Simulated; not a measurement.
Below: the electronic bands of InAs wire along [110], 4 atoms a period, H-terminated.

Level of theory: DFT LDA, plane waves, PAW; bands of a perfect wire at the PBE geometry. Run with cutoff 420 eV, 1×1×14 k-mesh, smearing width 0.05 eV, PAW set soft 2.

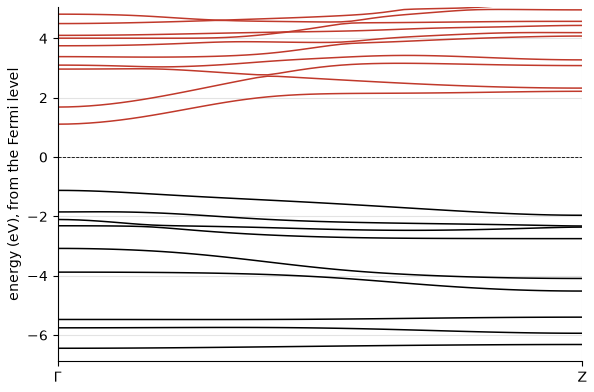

Electronic bands along the path; lines of filled and empty bands in two colours.

Describe the result.

The 62 valence electrons fill 31 bands exactly, which allows a gap. The path shows a direct gap of 2.23 eV (valence top at Γ, conduction bottom at Γ).

Electronic bands along the path, in eV, zero at the Fermi level:

```
point  band 28  band 29  band 30  band 31  band 32  band 33  band 34  band 35
    Γ    -2.32    -2.10    -1.85    -1.12     1.11     1.69     2.96     3.10
    Z    -2.75    -2.36    -2.32    -1.96     2.22     2.32     3.08     3.28
```

The run (SCF and bands, LDA, InAsH3, 10 atoms, k-mesh 1×1×14, cutoff 420 eV) took 14 s on 4 threads of Intel Xeon Platinum 8375C at 2.90GHz (Ice Lake), shared host.

[Logs are printed without paths, hosts, clocks, repeated set-up lines and the standing remarks that a program may print on its own settings, such as how far it seeks lower states.]

[Hosts, paths, dates, database ids (printed as entryN), source tags and the programs' standing remarks are cut or masked in the printed files.]
